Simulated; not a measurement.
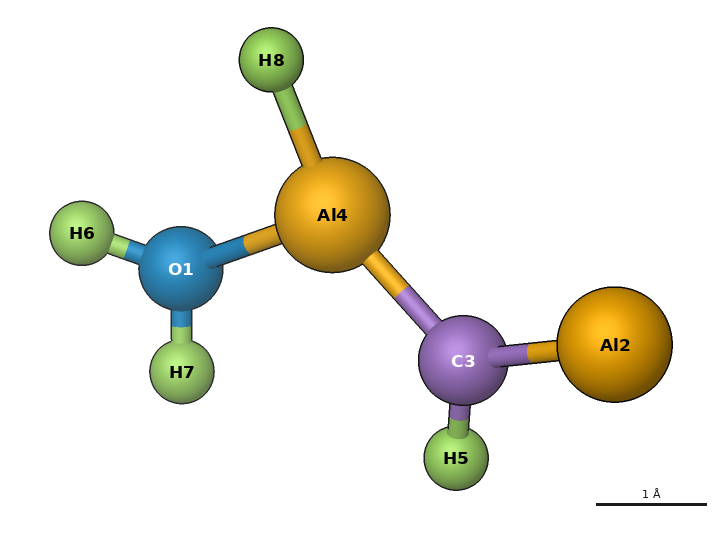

Computed geometry: PBE0-D4/def2-TZVP optimisation. No frequency run is at hand to confirm it as a minimum.

Give the bond lengths.

| bond | length (Å) |
| --- | --- |
| O1–Al4 | 1.978 |
| O1–H6 | 0.964 |
| O1–H7 | 0.966 |
| Al2–C3 | 1.904 |
| C3–Al4 | 1.808 |
| C3–H5 | 1.097 |
| Al4–H8 | 1.582 |

The PBE0-D4/def2-TZVP run behind this (8 atoms in its input) took 33 s on 2 threads of Arm Neoverse V2. The host was shared, and the program was a development build.
